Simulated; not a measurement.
Run report: SnO, single-point calculation

- system: SnO (slab, 4 atoms in the cell)
- method: DFT HSE06+D3(BJ), scalar-relativistic, plane waves, PAW (unnamed code)

The run did not end well. Figures and captions count atoms from 1; the log counts them from 0 in places.

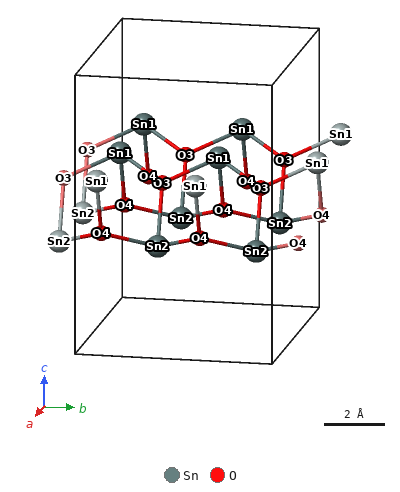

Figure 1. The input geometry (ball-and-stick view of the 2 × 2 repeat of the cell, with the vacuum cut short, seen slightly off an axis; neighbours outside the cell are drawn fainter; atoms are numbered from 1 in the order of the input). An atom can appear more than once, as a periodic image. Near neighbours in the periodic cell (some may lie outside the picture): Sn has 3 O at 2.14 to 2.17 Å; O has 3 Sn at 2.14 to 2.17 Å.

Input:
```yaml
crystal:
  lattice:
    - [3.9330651712, 0.0, 0.0]
    - [0.0, 3.3775821777, 0.0]
    - [0.0, 0.0, 30.0]
  atoms:
    - { symbol: Sn, position: [0.1286297625, 0.25, 0.5444101301] }
    - { symbol: Sn, position: [0.6286297625, 0.75, 0.4555898699] }
    - { symbol: O, position: [0.4313702375, 0.75, 0.5222190367] }
    - { symbol: O, position: [-0.0686297625, 0.25, 0.4777809633] }
  periodic: [true, true, false]
basis:
  ecutwfc: 420
kpoints:
  mp_grid: { grid: [6, 6, 1] }
  band_path:
    path:
      - [0, 0, 0]
      - [0.5, 0, 0]
      - [0.5, 0.5, 0]
      - [0, 0.5, 0]
      - [0, 0, 0]
      - [0.5, 0.5, 0]
    npoints: 3
hamiltonian:
  xc: hse06
  dispersion: d3bj
scf:
  occupations: { method: gaussian, width: 0.02 }
output:
  forces: true
  stress: true
  eigenvalues: true
  populations: true
  write_density: true
  write_potential: true
  elf: true
  volumetric_format: npy
```

Command:
```bash
dft run input.yaml --threads 2 --pin off --max-ram 5120MiB --backend cpu --events-out ev --progress --plain --runs-dir out
```

What the program printed:
```
Warning: output.stress: scf.convergence.dr2_threshold = 1e-7 eV (the SCF's general default) is looser than the 4e-10 eV advised for a printed stress (1e-10 eV for each atom of the cell: 4). What an SCF threshold leaves in a stress goes as its square root, and in the free energy as the threshold itself, and one threshold admits the most on a small cell: of the crystals measured, under no hybrid functional and no lock of the moments, on runs that ended without the residual-converged pass, on stresses that held no estimate of that error, the worst erred by over 100 MPa in a component at 1e-7 eV an atom and by under 5 at 1e-10. Set scf.convergence.dr2_threshold to 4e-10 eV or tighter. The threshold is an SCF's pass mark: one that does not reach it within its budget of iterations ends unconverged, or closes short of it on a stop that the run arms, and scf.convergence.dr2_threshold's page says what that costs each kind of run
Warning: output.stress: scf.exx.energy_threshold = 1e-6 eV is looser than the 4e-8 eV advised for a stress under a hybrid functional (1e-8 eV for each atom of the cell: 4). Every SCF of the exchange loop can meet its threshold on dr2 while the loop round them stops early: no threshold on dr2 bounds what that leaves in the stress. Set scf.exx.energy_threshold to 4e-8 eV or tighter. The threshold is the loop's pass mark: a loop that does not reach it within its budget of cycles ends unconverged, and scf.exx.energy_threshold's page has the law
Engine: dft, aarch64-unknown-linux-gnu
Pseudopotentials: kind: paw
Pseudopotential: Sn, paw, valence charge 14, recommended cutoff 420 eV (normal), Sn.paw
Pseudopotential: O, paw, valence charge 6, recommended cutoff 420 eV (normal), O.paw
Functional definition: HSE06
  parameter a = 0.25
  parameter omega = 0.11/bohr
  exchange = pbe_x - a*pbe_x_sr(omega) + a*exact_x_sr(omega)
  correlation = pbe_c
Crystal: 4 atoms, lattice volume = 398.528 Å³
Basis set: ecut = 420 eV, 7827 PW (Γ), exchange–correlation on 54×48×432 points (8 copies of the dense FFT grid, shifted against one another)
Bands: 24, of which v1, the nominal top of the filled ones, is band 20 counted from 1 (19 counted from 0)
Symmetry: 4 space group operations
Space group: Pmn21 (ITA 31), of the structure as read, at distance tolerance 7.4e-5 Å
k-points: 16 of 36 (time reversal used)
Non-local potential: Sn, projectors of the file, l = 0: 2, l = 1: 2, l = 2: 2, l = 3: 2
Non-local potential: O, projectors of the file, l = 0: 2, l = 1: 2, l = 2: 1
PAW form: soft (Blöchl's): semilocal exchange-correlation on the pseudo side does not see the compensation charge
PAW frozen core: Sn, regenerated for the run's functional, and the local potential with it (the file was generated under x = pbe(κ = 0.804, μ = 0.2195149727645171), c = pbe(β = 0.06672455060314922))
PAW frozen core: O, regenerated for the run's functional, and the local potential with it (the file was generated under x = pbe(κ = 0.804, μ = 0.2195149727645171), c = pbe(β = 0.06672455060314922))
PAW one-centre angular grid: Sn, 590 points (default); XC on 64 Gauss nodes
PAW one-centre angular grid: O, 110 points (default); XC on 96 Gauss nodes
Initial density: superposition of atomic densities (neutral atoms: chi_scale 0, normalization atom), corrected by the library's trained network
Initial wavefunctions: pseudopotential atomic-orbital guess
Functional: x = pbe(κ = 0.804, μ = 0.2195149727645171), c = pbe(β = 0.06672455060314922), warm-up for x = pbe(κ = 0.804, μ = 0.2195149727645171) + 0.25 (exact − pbe) at short range (hse, ω = 0.20786987370883472 Å⁻¹), c = pbe(β = 0.06672455060314922); HSE06 as pw.x's `hse` composes it (authors' and Libxc's form: `xc: wpbeh`)
SCF iter   1: F=—  HF=-13183.757958 eV  |F-HF|=—  |Δ(HF+E_count)|=         —  Δρ=1.52e-3  dr2=2.36e-2  ethr=1.77e-3  ⟨swp⟩=11.2  Hψ=1906  notcnv=0
preconditioner: auto → none  [insulator: Δε(μ)=2.706 eV  Ē_g=17.367 eV  σ=0.020 eV  W_gap=1.00  n_scr=34 (ndim 8)  ℏωp=11.8 eV  f_vac=0.774  D(μ)=0.00/eV (n_scr^D=0)]
SCF iter   2: F=—  HF=-13183.763919 eV  |F-HF|=—  |Δ(HF+E_count)|=   5.96e-3  Δρ=2.43e-3  dr2=3.24e-2  ethr=5.90e-5  ⟨swp⟩=6.4  Hψ=1433  notcnv=0  defer=12
iter 3 solved again at ethr=7.62e-7 eV; its pass at ethr=5.90e-5 eV (dr2=3.05e-4 eV) is discarded
SCF iter   3: F=-13183.757515 eV  HF=-13183.757482 eV  |F-HF|=3.36e-5  |Δ(HF+E_count)|=   6.44e-3  Δρ=3.57e-4  dr2=3.59e-4  ethr=7.62e-7  ⟨swp⟩=5.2  Hψ=2173  notcnv=0  defer=2
SCF 1 stopped early in 3 iterations: F = -13183.757515 eV  dr2 = 3.59e-4
  greatest PAW one-centre occupation: 0.992 electrons in one spin orbital (limit 2), on the Sn atom at site 0 (counted from 0), in its partial waves of l = 2
Initial density: handed on by an earlier stage of this run
Initial wavefunctions: those handed on with the density
Functional: x = pbe(κ = 0.804, μ = 0.2195149727645171) + 0.25 (exact − pbe) at short range (hse, ω = 0.20786987370883472 Å⁻¹), c = pbe(β = 0.06672455060314922); HSE06 as pw.x's `hse` composes it (authors' and Libxc's form: `xc: wpbeh`)
Exchange kernel: α = 0.2500, screened, ω = 0.2079 Å⁻¹, Wigner–Seitz truncation, v(0) = 1046.4035 eV·Å³, q-mesh 6×6×1, nearest image of the exchange supercell L = 20.27 Å, pair-density grid 24×20×144, without the augmentation charges, whose exchange is taken in its separable form by FFT convolution over the k-point mesh (sized by the pseudopotential files, 27×24×216 at the most), smooth part of the exact exchange by density-matrix convolution
Frozen-core exchange: fock
SCF iter   1: F=—  HF=-13191.210801 eV  |F-HF|=—  |Δ(HF+E_count)|=         —  Δρ=3.48e-3  dr2=5.12e-2  ethr=8.99e-6  ⟨swp⟩=12.4  Hψ=2004  notcnv=0
preconditioner: auto → none  [insulator: Δε(μ)=3.516 eV  Ē_g=19.688 eV  σ=0.020 eV  W_gap=1.00  n_scr=34 (ndim 8)  ℏωp=11.8 eV  f_vac=0.772  D(μ)=0.00/eV (n_scr^D=0)]
SCF iter   2: F=—  HF=-13191.200473 eV  |F-HF|=—  |Δ(HF+E_count)|=   1.03e-2  Δρ=2.81e-3  dr2=2.46e-2  ethr=8.99e-6  ⟨swp⟩=5.9  Hψ=1465  notcnv=0  defer=6
SCF iter   3: F=—  HF=-13191.196073 eV  |F-HF|=—  |Δ(HF+E_count)|=   4.40e-3  Δρ=8.98e-4  dr2=6.47e-3  ethr=8.99e-6  ⟨swp⟩=5.7  Hψ=1377  notcnv=0  defer=5
SCF iter   4: F=—  HF=-13191.212057 eV  |F-HF|=—  |Δ(HF+E_count)|=   1.60e-2  Δρ=9.43e-4  dr2=3.91e-3  ethr=8.99e-6  ⟨swp⟩=4.9  Hψ=1311  notcnv=0  defer=4
SCF iter   5: F=—  HF=-13191.211065 eV  |F-HF|=—  |Δ(HF+E_count)|=   9.92e-4  Δρ=4.10e-4  dr2=8.98e-4  ethr=8.99e-6  ⟨swp⟩=2.7  Hψ=753  notcnv=0  defer=10
SCF iter   6: F=—  HF=-13191.210928 eV  |F-HF|=—  |Δ(HF+E_count)|=   1.37e-4  Δρ=7.13e-5  dr2=6.00e-5  ethr=1.81e-6  ⟨swp⟩=4.6  Hψ=1028  notcnv=0  defer=9
SCF iter   7: F=—  HF=-13191.211301 eV  |F-HF|=—  |Δ(HF+E_count)|=   3.73e-4  Δρ=1.21e-4  dr2=7.25e-5  ethr=3.55e-8  ⟨swp⟩=5.2  Hψ=1479  notcnv=0
SCF iter   8: F=-13191.211282 eV  HF=-13191.211283 eV  |F-HF|=1.28e-6  |Δ(HF+E_count)|=   1.83e-5  Δρ=1.81e-5  dr2=3.58e-6  ethr=3.55e-8  ⟨swp⟩=4.4  Hψ=1021  notcnv=0
SCF 2 stopped early in 8 iterations: F = -13191.211282 eV  dr2 = 3.58e-6
  Residual-converged pass: ⟨swp⟩=5.5  Hψ=1423  notcnv=0  max |occ|·‖R‖ = 6.5e-6 eV (tolerance 6.7e-6 eV)  dr2=3.37e-6  dr2_onsite=9.79e-8  max |Δocc| = 0.0e0
  greatest PAW one-centre occupation: 0.993 electrons in one spin orbital (limit 2), on the Sn atom at site 1 (counted from 0), in its partial waves of l = 2
hybrid outer 1: dexx = +1.818e-2 eV, tail = 1.28e-4 eV
Exchange kernel: α = 0.2500, screened, ω = 0.2079 Å⁻¹, Wigner–Seitz truncation, v(0) = 1046.4035 eV·Å³, q-mesh 6×6×1, nearest image of the exchange supercell L = 20.27 Å, pair-density grid 24×20×144, without the augmentation charges, whose exchange is taken in its separable form by FFT convolution over the k-point mesh (sized by the pseudopotential files, 27×24×216 at the most), smooth part of the exact exchange by density-matrix convolution
Frozen-core exchange: fock
SCF iter   1: F=—  HF=-13191.210540 eV  |F-HF|=—  |Δ(HF+E_count)|=         —  Δρ=3.77e-5  dr2=6.11e-6  ethr=1.60e-6  ⟨swp⟩=4.6  Hψ=886  notcnv=0
preconditioner: auto → none  [insulator: Δε(μ)=3.530 eV  Ē_g=19.653 eV  σ=0.020 eV  W_gap=1.00  n_scr=34 (ndim 8)  ℏωp=11.8 eV  f_vac=0.771  D(μ)=0.00/eV (n_scr^D=0)]
SCF iter   2: F=—  HF=-13191.210542 eV  |F-HF|=—  |Δ(HF+E_count)|=   2.44e-6  Δρ=1.47e-5  dr2=1.36e-6  ethr=1.40e-8  ⟨swp⟩=4.6  Hψ=1095  notcnv=0
SCF iter   3: F=—  HF=-13191.210545 eV  |F-HF|=—  |Δ(HF+E_count)|=   2.91e-6  Δρ=5.99e-6  dr2=1.86e-7  ethr=1.83e-9  ⟨swp⟩=4.3  Hψ=1233  notcnv=0  defer=4
SCF iter   4: F=—  HF=-13191.210545 eV  |F-HF|=—  |Δ(HF+E_count)|=   1.81e-7  Δρ=3.65e-6  dr2=8.65e-8  ethr=3.67e-10  ⟨swp⟩=4.3  Hψ=1207  notcnv=0
SCF iter   5: F=—  HF=-13191.210545 eV  |F-HF|=—  |Δ(HF+E_count)|=   2.19e-8  Δρ=4.98e-7  dr2=1.90e-9  ethr=1.99e-10  ⟨swp⟩=3.7  Hψ=825  notcnv=0  defer=6
SCF iter   6: F=-13191.210545 eV  HF=-13191.210545 eV  |F-HF|=7.97e-10  |Δ(HF+E_count)|=   1.25e-9  Δρ=5.55e-7  dr2=9.24e-10  ethr=3.00e-12  ⟨swp⟩=5.2  Hψ=1346  notcnv=0  defer=3
SCF 3 converged in 6 iterations: F = -13191.210545 eV  dr2 = 9.24e-10
  Residual-converged pass: ⟨swp⟩=3.2  Hψ=853  notcnv=0  max |occ|·‖R‖ = 5.8e-7 eV (tolerance 6.3e-7 eV)  dr2=9.24e-10  dr2_onsite=7.33e-11  max |Δocc| = 0.0e0
  greatest PAW one-centre occupation: 0.993 electrons in one spin orbital (limit 2), on the Sn atom at site 0 (counted from 0), in its partial waves of l = 2
hybrid outer 2: dexx = +2.835e-6 eV, tail = 7.69e-8 eV, Δε = 6.50e-3 eV (about 2.31e-4 eV left of the loop's levels), ΔF = 2.84e-2 eV/Å (tail 4.94e-3)
Exchange kernel: α = 0.2500, screened, ω = 0.2079 Å⁻¹, Wigner–Seitz truncation, v(0) = 1046.4035 eV·Å³, q-mesh 6×6×1, nearest image of the exchange supercell L = 20.27 Å, pair-density grid 24×20×144, without the augmentation charges, whose exchange is taken in its separable form by FFT convolution over the k-point mesh (sized by the pseudopotential files, 27×24×216 at the most), smooth part of the exact exchange by density-matrix convolution
Frozen-core exchange: fock
SCF iter   1: F=—  HF=-13191.210544 eV  |F-HF|=—  |Δ(HF+E_count)|=         —  Δρ=1.29e-6  dr2=7.00e-9  ethr=9.61e-10  ⟨swp⟩=6.0  Hψ=993  notcnv=0
preconditioner: auto → none  [insulator: Δε(μ)=3.531 eV  Ē_g=19.654 eV  σ=0.020 eV  W_gap=1.00  n_scr=34 (ndim 8)  ℏωp=11.8 eV  f_vac=0.771  D(μ)=0.00/eV (n_scr^D=0)]
SCF iter   2: F=-13191.210544 eV  HF=-13191.210544 eV  |F-HF|=5.82e-10  |Δ(HF+E_count)|=   4.13e-9  Δρ=6.31e-7  dr2=1.00e-9  ethr=1.63e-11  ⟨swp⟩=3.9  Hψ=1011  notcnv=0
SCF 4 converged in 2 iterations: F = -13191.210544 eV  dr2 = 1.00e-9
  Residual-converged pass: ⟨swp⟩=5.0  Hψ=1248  notcnv=0  max |occ|·‖R‖ = 5.0e-7 eV (tolerance 5.1e-7 eV)  dr2=1.04e-9  dr2_onsite=5.32e-11  max |Δocc| = 0.0e0
```

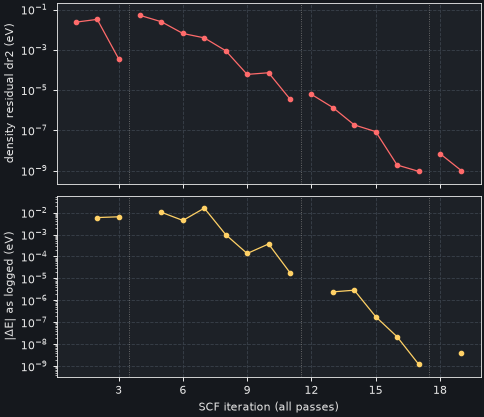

Figure 2. Convergence of the self-consistent field: density residual dr2 and size of the energy change against the SCF iteration. The run starts with a semilocal functional; after that each stretch between dotted lines is one SCF of the hybrid functional between two exact rebuilds of the exchange operator by the outer loop. Early passes are stopped at a loose threshold. The passes take 3, 8, 6 and 2 iterations.

```
hybrid outer 3: dexx = +3.142e-9 eV, tail = 2.21e-9 eV, Δε = 6.30e-5 eV (about 1.21e-5 eV left of the loop's levels), ΔF = 4.46e-4 eV/Å (tail 2.32e-4)
NSCF: frozen V_eff on 16 k-points
```

Outcome:

```tsv
quantity	value
outcome	stopped at the time limit
hardware	2 threads of Arm Neoverse V2, 24 GiB of memory available, shared host
wall time	22 min (CPU time 42 min)
peak memory	4.1 GiB
```

Diagnosis:

The run was cut off by its time limit, so the output is incomplete. Warnings of the run: the exchange loop's threshold is looser than advised for the stress; the SCF threshold is looser than advised for the printed stress.
